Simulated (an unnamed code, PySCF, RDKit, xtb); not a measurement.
# CH4F3NOW: which of the isomers drawn lies lowest?, part 2 of 2

A sample of isomers of CH4F3NOW is drawn. Aim: find which of them has the lowest free energy at 298.15 K, then its properties. The sample is small against all isomers, and the most stable one of this formula need not be in it. One structure proposed beforehand is put among the starts (marked given), to see whether the search confirms or beats it.

xtb, the unnamed code and PySCF; isolated molecules. Earlier steps stand in the parts before.

## 11. c897 at CCSD(T)/def2-SVP

The input, input.yaml:

```yaml
basis:
  gaussian: {orbitals: def2-SVP}
crystal:
  periodic: [false, false, false]
  atoms:
    - {symbol: C, position_ang: [0.738199, -0.536554, 1.953162]}
    - {symbol: F, position_ang: [0.360937, 2.236773, -1.746122]}
    - {symbol: F, position_ang: [-1.401961, 1.765030, 0.158083]}
    - {symbol: F, position_ang: [1.197224, -0.367063, -1.614670]}
    - {symbol: "N", position_ang: [0.090091, -0.252420, 0.751562]}
    - {symbol: O, position_ang: [-1.266042, -0.357126, -1.994163]}
    - {symbol: W, position_ang: [-0.205201, 0.700663, -0.857953]}
    - {symbol: H, position_ang: [0.475159, -1.532031, 2.349432]}
    - {symbol: H, position_ang: [0.416692, 0.219022, 2.701642]}
    - {symbol: H, position_ang: [1.836901, -0.433765, 1.871305]}
    - {symbol: H, position_ang: [-0.749703, -0.991862, -2.520049]}
magnetization: {spin_polarized: true, initial_magnetization: 2}
correlation: {method: ccsd_t, frozen_orbitals: {C: 1, "N": 1, F: 1, O: 1, W: 0, H: 0}}
scf: {omitted_lower_state_checks: [cluster_reference]}
```

Started as:

```console
$ dft run input.yaml --threads 2 --pin off --max-ram 6090MiB --events-out events.jsonl --progress --plain --runs-dir runs
```

Output, cut to the lines that bear on the results:

```text
Warning: RAYON_NUM_THREADS=2 ignored (pool sized by the plan → 2); use --threads N
Functional definition: HF
  name "HF"
[...]
1320 factors; integrals over basis functions are off by at most 1.3e-3 eV
[...]
mean field -14529.34119958 eV, -533.9434407434 hartree, gradient 2.7e-6 eV, S^2 2.018224; 10 other end points of the search recorded, 0 dependent functions left out
6 core orbitals not correlated: weight in the atoms' cores, before any rotation towards them, 1.000 or more for the frozen orbitals, at most 0.000 for the correlated occupied ones
reference -14529.34119958 eV, -533.9434407434 hartree; 28, 26 occupied and 102, 104 virtual orbitals, 1320 factors
second order -36.67748574 eV of doubles, -0.00000000 eV of singles
cycle   1  -35.54719452 eV  change     1.1e0 eV  update   2.3e-1
[...]
cycle  19  -37.06000333 eV  change    8.2e-6 eV  update   6.1e-5
perturbative correction -1.17673228 eV, -0.0432441136 hartree
Total energy: -14567.57793519 eV, -535.3486148592 hartree
Checks for a lower state left out: cluster_reference
```

Run time: 9.2 min. Hardware: 2 threads of Arm Neoverse V2, shared host; peak memory 3.5 GiB.

For c723 the log finds that unrestricted Hartree-Fock orbitals lie lower, a sign to watch the closed-shell reference there.

## 12. The ranking

Energies in kcal/mol from c301; G adds the thermal terms to the CCSD(T)/def2-SVP + MP2/def2-TZVPP - MP2/def2-SVP energy. The columns left of the relaxed level are at the tight-binding geometries.

| label | SMILES | spin | r2SCAN-D4/def2-SVP | PBE0-D4/def2-SVP | HF/def2-SVP | MP2/def2-SVP | CCSD(T)/def2-SVP + MP2/def2-TZVPP - MP2/def2-SVP | G | share at equilibrium | T1 |
| --- | --- | --- | --- | --- | --- | --- | --- | --- | --- | --- |
| c301 | C[N]=[W]([OH])([F])([F])[F] | singlet | 0.0 | 0.0 | 0.0 | 0.0 | 0.0 | 0.0 | 100.0 % | 0.018 |
| c723 | [NH3][C][W]([OH])([F])([F])[F] ‡ | singlet | 73.9 | 66.0 | 65.3 | 67.9 | 64.4 | 65.0 | < 0.1 % | 0.018 |
| c897 | [CH3][N][W]([OH])([F])([F])[F] ‡ | triplet | 65.5 | 63.6 | 32.9 | 91.9 | 72.3 | 70.4 | < 0.1 % | 0.023 |

‡ marks the bonded skeleton alone, with all bonds drawn single: no Lewis structure was assigned that passes a check against the bond lengths.

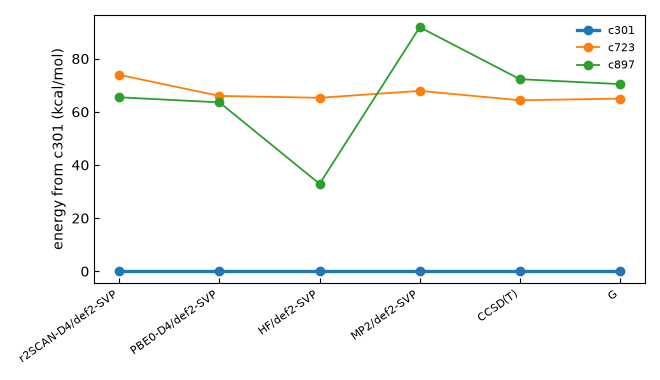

The finalists at each level, measured from c301.

Lowest found: c301, `C[N]=[W]([OH])([F])([F])[F]`, a singlet. Bond lengths: C1–N5 1.414 Å, F2–W7 1.887 Å, F3–W7 1.881 Å, F4–W7 1.881 Å, N5–W7 1.707 Å, O6–W7 1.873 Å, C1–H8 1.102 Å, C1–H9 1.102 Å, C1–H10 1.102 Å, O6–H11 0.961 Å. Some angles: C1–N5–W7 176.4°, F2–W7–F3 83.8°, F2–W7–F4 83.8°, F2–W7–N5 107.1°, F2–W7–O6 146.5°, F3–W7–F4 154.9°, F3–W7–N5 102.2°, F3–W7–O6 89.2°, F4–W7–N5 102.2°, F4–W7–O6 89.2°.

```xyz
11

C     0.9882   -0.7972    1.6829
F     0.5871    2.4544   -0.7048
F    -1.6775    1.5266   -0.1151
F     1.2327    0.4462   -2.0784
N     0.4585   -0.1534    0.5404
O    -1.2167   -0.4756   -1.7661
W    -0.1297    0.7124   -0.8085
H     0.6694   -1.8518    1.7140
H     0.6374   -0.2988    2.6012
H     2.0898   -0.7657    1.6648
H    -1.4919   -1.3913   -1.6675
```

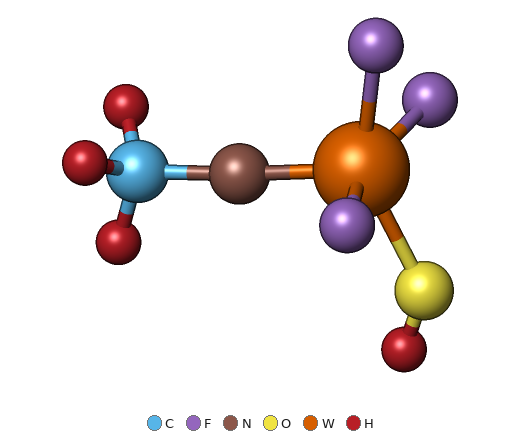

The lowest structure found, seen from a chosen angle (carbon blue, fluorine purple, nitrogen brown, oxygen yellow, tungsten orange, hydrogen red).

## 13. Density, orbitals and dipole (PBE0/def2-SVPD)

The input, input.yaml:

```yaml
crystal:
  periodic: [false, false, false]
  atoms:
    - symbol: C
      position_ang: [0.988215, -0.797187, 1.682922]
    - symbol: F
      position_ang: [0.587079, 2.454419, -0.704819]
    - symbol: F
      position_ang: [-1.677487, 1.526630, -0.115100]
    - symbol: F
      position_ang: [1.232705, 0.446212, -2.078433]
    - symbol: "N"
      position_ang: [0.458502, -0.153394, 0.540401]
    - symbol: O
      position_ang: [-1.216668, -0.475620, -1.766113]
    - symbol: W
      position_ang: [-0.129660, 0.712359, -0.808497]
    - symbol: H
      position_ang: [0.669427, -1.851775, 1.714007]
    - symbol: H
      position_ang: [0.637437, -0.298751, 2.601247]
    - symbol: H
      position_ang: [2.089763, -0.765657, 1.664792]
    - symbol: H
      position_ang: [-1.491910, -1.391294, -1.667451]
basis:
  gaussian: {orbitals: def2-SVPD}
hamiltonian: {xc: {name: PBE0}}
output: {forces: true, orbitals: {seedname: orbitals}}
```

Started as:

```console
$ dft run input.yaml --threads 2 --pin off --max-ram 6090MiB --events-out events.jsonl --progress --plain --runs-dir runs
```

Output, cut to the lines that bear on the results:

```text
Warning: RAYON_NUM_THREADS=2 ignored (pool sized by the plan → 2); use --threads N
[... 2 set-up lines as earlier in the session ...]
[...]
1696 factors; their error is unknown
[...]
mean field -14599.29873369 eV, -536.5143327030 hartree, gradient 4.2e-5 eV, S^2 0.000000; 0 other end points of the search recorded, 0 dependent functions left out
[...]
reference -14599.29877475 eV, -536.5143342119 hartree; 33, 33 occupied and 166, 166 virtual orbitals, 1696 factors
Total energy: -14599.29877475 eV, -536.5143342119 hartree
Atom 0 at     0.988215    -0.797187     1.682922 Å, force     0.038183    -0.056553     0.088780 eV/Å
Atom 1 at     0.587079     2.454419    -0.704819 Å, force     0.098797     0.234736     0.017823 eV/Å
Atom 2 at    -1.677487     1.526630    -0.115100 Å, force    -0.226985     0.120642     0.099744 eV/Å
Atom 3 at     1.232705     0.446212    -2.078433 Å, force     0.198267    -0.037398    -0.187504 eV/Å
Atom 4 at     0.458502    -0.153394     0.540401 Å, force     0.031692    -0.006006     0.049628 eV/Å
Atom 5 at    -1.216668    -0.475620    -1.766113 Å, force    -0.171984    -0.213744    -0.137416 eV/Å
Atom 6 at    -0.129660     0.712359    -0.808497 Å, force     0.017299    -0.210282     0.140044 eV/Å
Atom 7 at     0.669427    -1.851775     1.714007 Å, force     0.003214     0.051207    -0.020691 eV/Å
Atom 8 at     0.637437    -0.298751     2.601247 Å, force     0.004672    -0.008975    -0.056642 eV/Å
Atom 9 at     2.089763    -0.765657     1.664792 Å, force    -0.053448     0.009748    -0.019146 eV/Å
Atom 10 at    -1.491910    -1.391294    -1.667451 Å, force     0.060294     0.116626     0.025380 eV/Å
Dipole moment:     0.001743    -0.917975     0.509505 e Å
```

It took 10 s on 2 threads of Arm Neoverse V2, shared host; peak memory 0.62 GiB.

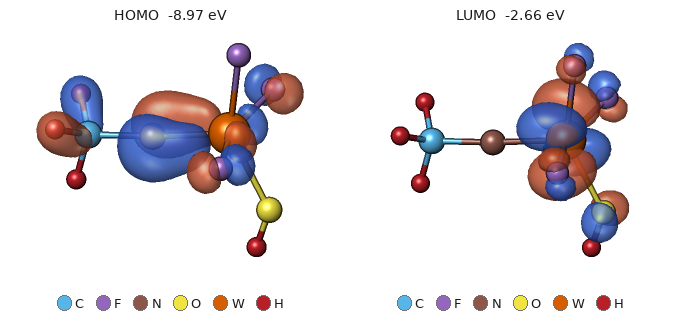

Frontier orbitals of this run, surfaces at ±0.2 Å^-3/2.

## 14. Electronic excitations (TD-PBE0/def2-SVPD)

An in-house driver calls PySCF's response routines at TD-PBE0/def2-SVPD; it has no typed input.

Output:

```text
coarse grid: 50208 points
cycle   1  E = -536.1797505179  dE = -1.223e+01  |g| = 1.356e+00  |ddm| = 8.314e+00
cycle   2  E = -534.8933573036  dE =  1.286e+00  |g| = 3.004e+00  |ddm| = 3.167e+00
cycle   3  E = -536.4542218053  dE = -1.561e+00  |g| = 5.008e-01  |ddm| = 2.373e+00
cycle   4  E = -536.5007817992  dE = -4.656e-02  |g| = 2.478e-01  |ddm| = 5.937e-01
cycle   5  E = -536.5120384935  dE = -1.126e-02  |g| = 1.016e-01  |ddm| = 2.573e-01
cycle   6  E = -536.5141448375  dE = -2.106e-03  |g| = 2.379e-02  |ddm| = 8.593e-02
cycle   7  E = -536.5142420603  dE = -9.722e-05  |g| = 6.631e-03  |ddm| = 2.184e-02
cycle   8  E = -536.5142507930  dE = -8.733e-06  |g| = 1.723e-03  |ddm| = 6.700e-03
final grid: 105304 points
cycle   9  E = -536.5142874514  dE =  1.497e-07  |g| = 2.221e-03  |ddm| = 5.930e-03
cycle  10  E = -536.5142860308  dE =  1.421e-06  |g| = 3.550e-03  |ddm| = 4.532e-03
cycle  11  E = -536.5142884228  dE = -2.392e-06  |g| = 6.345e-04  |ddm| = 2.840e-03
cycle  12  E = -536.5142885035  dE = -8.069e-08  |g| = 1.402e-04  |ddm| = 5.537e-04
cycle  13  E = -536.5142885077  dE = -4.192e-09  |g| = 2.260e-05  |ddm| = 1.192e-04
cycle  14  E = -536.5142885078  dE = -8.538e-11  |g| = 9.711e-06  |ddm| = 2.569e-05
converged SCF energy = -536.5142885078

Static polarisability (au): isotropic 68.795, principal 58.019 64.565 83.801

Singlet excitations
state   eV       nm        f      main configurations
  1   4.5559    272.1   0.00035   H->L 0.99
  2   4.7004    263.8   0.00036   H-1->L 0.99
  3   5.5349    224.0   0.00000   H->L+1 0.68, H-1->L+2 0.30
  4   5.8064    213.5   0.00651   H->L+2 0.45, H-1->L+1 0.38, H-2->L 0.15
  5   5.8403    212.3   0.00055   H-1->L+2 0.69, H->L+1 0.30
  6   6.1084    203.0   0.00282   H-3->L 0.99
  7   6.3401    195.6   0.03387   H-2->L 0.75, H-1->L+1 0.09
  8   6.7155    184.6   0.00176   H->L+3 0.96

Triplet excitations (Tamm-Dancoff, eV): 4.3293 4.4586 4.6100
```

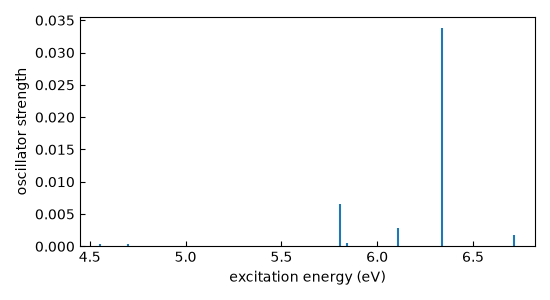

Vertical excitations as sticks.

The roots found:

| excited state | energy (eV) | strength |
| --- | --- | --- |
| 1 | 4.556 | 0.0003 |
| 2 | 4.700 | 0.0004 |
| 3 | 5.535 | 0.0000 |
| 4 | 5.806 | 0.0065 |
| 5 | 5.840 | 0.0006 |
| 6 | 6.108 | 0.0028 |
| 7 | 6.340 | 0.0339 |
| 8 | 6.715 | 0.0018 |

## 15. The cation at the same geometry (PBE0/def2-SVPD)

input.yaml: that of step 13 with these lines changed.

```diff
@@ -27,3 +27,4 @@
   gaussian: {orbitals: def2-SVPD}
-hamiltonian: {xc: {name: PBE0}}
-output: {forces: true, orbitals: {seedname: orbitals}}
+total_charge: 1
+magnetization: {spin_polarized: true, initial_magnetization: 1}
+hamiltonian: {xc: pbe0}
```

Started as:

```console
$ dft run input.yaml --threads 2 --pin off --max-ram 6090MiB --events-out events.jsonl --progress --plain --runs-dir runs
```

Output:

```text
Warning: RAYON_NUM_THREADS=2 ignored (pool sized by the plan → 2); use --threads N
[... 2 set-up lines as earlier in the session ...]
  parameter a = 0.25
  parameter kappa = 0.804
  parameter beta = 0.06672455060314922
  exchange = (1 - a)*pbe_x(kappa = kappa, mu = beta*pi^2/3) + a*exact_x
  correlation = pbe_c(beta = beta)
1696 factors; their error is unknown
mean field evaluation 1: about -14566.6550 eV, gradient 7.9e1 eV
mean field evaluation 2: about -14422.1870 eV, gradient 2.0e2 eV
mean field evaluation 4: about -14587.3440 eV, gradient 1.6e1 eV
mean field evaluation 8: about -14588.3002 eV, gradient 4.3e-1 eV
mean field evaluation 16: about -14588.4054 eV, gradient 2.6e-3 eV
mean field evaluation 32: about -14588.4054 eV, gradient 4.5e-5 eV
mean field -14588.40542573 eV, -536.1140110191 hartree, gradient 5.9e-6 eV, S^2 0.759594; 2 other end points of the search recorded, 0 dependent functions left out
reference -14588.40546972 eV, -536.1140126358 hartree; 33, 32 occupied and 166, 167 virtual orbitals, 1696 factors
Total energy: -14588.40546972 eV, -536.1140126358 hartree
```

Run time: 46 s. Hardware: 2 threads of Arm Neoverse V2, shared host; peak memory 1.2 GiB.

Difference from the parent: 10.89 eV.

## 16. The anion at the same geometry (PBE0/def2-SVPD)

The input, input.yaml:

```yaml
crystal:
  periodic: [false, false, false]
  atoms:
    - {symbol: C, position_ang: [0.988215, -0.797187, 1.682922]}
    - {symbol: F, position_ang: [0.587079, 2.454419, -0.704819]}
    - {symbol: F, position_ang: [-1.677487, 1.526630, -0.115100]}
    - {symbol: F, position_ang: [1.232705, 0.446212, -2.078433]}
    - {symbol: N, position_ang: [0.458502, -0.153394, 0.540401]}
    - {symbol: O, position_ang: [-1.216668, -0.475620, -1.766113]}
    - {symbol: W, position_ang: [-0.129660, 0.712359, -0.808497]}
    - {symbol: H, position_ang: [0.669427, -1.851775, 1.714007]}
    - {symbol: H, position_ang: [0.637437, -0.298751, 2.601247]}
    - {symbol: H, position_ang: [2.089763, -0.765657, 1.664792]}
    - {symbol: H, position_ang: [-1.491910, -1.391294, -1.667451]}
basis:
  gaussian:
    orbitals: def2-SVPD
total_charge: -1
magnetization:
  spin_polarized: true
  initial_magnetization: 1
hamiltonian:
  xc: pbe0
scf:
  lower_state_search: off
```

Started as:

```console
$ dft run input.yaml --threads 2 --pin off --max-ram 6090MiB --events-out events.jsonl --progress --plain --runs-dir runs
```

Output, cut to the lines that bear on the results:

```text
Warning: RAYON_NUM_THREADS=2 ignored (pool sized by the plan → 2); use --threads N
[... 2 set-up lines as earlier in the session ...]
[...]
1696 factors; their error is unknown
[...]
mean field -14600.05327045 eV, -536.5420614175 hartree, gradient 2.2e-6 eV, S^2 0.755034; 0 other end points of the search recorded, 0 dependent functions left out
reference -14600.05331222 eV, -536.5420629526 hartree; 34, 33 occupied and 165, 166 virtual orbitals, 1696 factors
Total energy: -14600.05331222 eV, -536.5420629526 hartree
Checks for a lower state left out: stability, starts, cluster_reference, orbital_swaps, neighbouring_geometries, increment
```

Run time: 11 s. Hardware: 2 threads of Arm Neoverse V2, shared host; peak memory 0.73 GiB.

Parent less the species with the added electron: 0.75 eV.

## 17. The triplet at the same geometry (PBE0/def2-SVPD)

input.yaml: that of step 16 with these lines changed.

```diff
@@ -7,3 +7,3 @@
     - {symbol: F, position_ang: [1.232705, 0.446212, -2.078433]}
-    - {symbol: N, position_ang: [0.458502, -0.153394, 0.540401]}
+    - {symbol: "N", position_ang: [0.458502, -0.153394, 0.540401]}
     - {symbol: O, position_ang: [-1.216668, -0.475620, -1.766113]}
@@ -17,9 +17,6 @@
     orbitals: def2-SVPD
-total_charge: -1
 magnetization:
   spin_polarized: true
-  initial_magnetization: 1
+  initial_magnetization: 2
 hamiltonian:
   xc: pbe0
-scf:
-  lower_state_search: off
```

Started as:

```console
$ dft run input.yaml --threads 2 --pin off --max-ram 6090MiB --events-out events.jsonl --progress --plain --runs-dir runs
```

Output, cut to the lines that bear on the results:

```text
Warning: RAYON_NUM_THREADS=2 ignored (pool sized by the plan → 2); use --threads N
[... 7 set-up lines as earlier in the session ...]
1696 factors; their error is unknown
mean field evaluation 1: about -14583.2416 eV, gradient 5.9e1 eV
mean field evaluation 2: about -14531.9278 eV, gradient 1.3e2 eV
mean field evaluation 4: about -14594.7093 eV, gradient 9.7e0 eV
mean field evaluation 8: about -14595.0823 eV, gradient 1.5e-1 eV
mean field evaluation 16: about -14595.1873 eV, gradient 1.0e-2 eV
mean field evaluation 32: about -14595.1873 eV, gradient 2.4e-4 eV
mean field -14595.18729869 eV, -536.3632402537 hartree, gradient 5.8e-6 eV, S^2 2.006307; 6 other end points of the search recorded, 0 dependent functions left out
reference -14595.18733942 eV, -536.3632417505 hartree; 34, 32 occupied and 165, 167 virtual orbitals, 1696 factors
Total energy: -14595.18733942 eV, -536.3632417505 hartree
```

Run time: 58 s. Hardware: 2 threads of Arm Neoverse V2, shared host; peak memory 1.2 GiB.

It lies 4.11 eV above the singlet.

## 18. Summary of results

This closing draws on all 2 parts.

| quantity | value |
| --- | --- |
| lowest structure found | C[N]=[W]([OH])([F])([F])[F], singlet |
| next finalist | [NH3][C][W]([OH])([F])([F])[F] ‡, singlet, 65.0 kcal/mol higher in G |
| share at equilibrium, among the finalists | 100.0 % |
| funnel | 10 starts, 5 minima at GFN2-xTB from these starts (7 with those found later), 7 screening runs, 3 relaxed, 3 ranked |
| dipole moment (PBE0/def2-SVPD) | 5.04 D |
| HOMO energy (PBE0/def2-SVPD) | -8.97 eV |
| LUMO energy (PBE0/def2-SVPD) | -2.66 eV |
| HOMO–LUMO gap (PBE0/def2-SVPD) | 6.31 eV |
| lowest excitation (TD-PBE0/def2-SVPD) | 4.56 eV (f = 0.000) |
| strongest of the states computed, same level | 6.34 eV (f = 0.034) |
| lowest triplet excitation, same level, Tamm-Dancoff | 4.33 eV |
| vertical ionisation energy | 10.89 eV |
| vertical electron affinity | 0.75 eV |
| vertical triplet less singlet | +4.11 eV |

In words: The search ends on `C[N]=[W]([OH])([F])([F])[F]`. The margin of 65.0 kcal/mol over the next finalist is beyond the usual error of the last level; it says nothing of structures that weren't ranked. r2SCAN-D4/def2-SVP, PBE0-D4/def2-SVP, HF/def2-SVP and MP2/def2-SVP already put its bonding pattern lowest among the structures in one piece. Spin-orbit coupling, which matters for elements this heavy, is left out. The structure proposed beforehand is the winner. Lowest found is not proven lowest: the search is finite, and each finalist counts with one conformer. Only 1 drawn pattern was tried, so whole families of isomers are missing, and the result ranks this sample alone.

‡ marks the bonded skeleton alone, with all bonds drawn single: no Lewis structure was assigned that passes a check against the bond lengths.
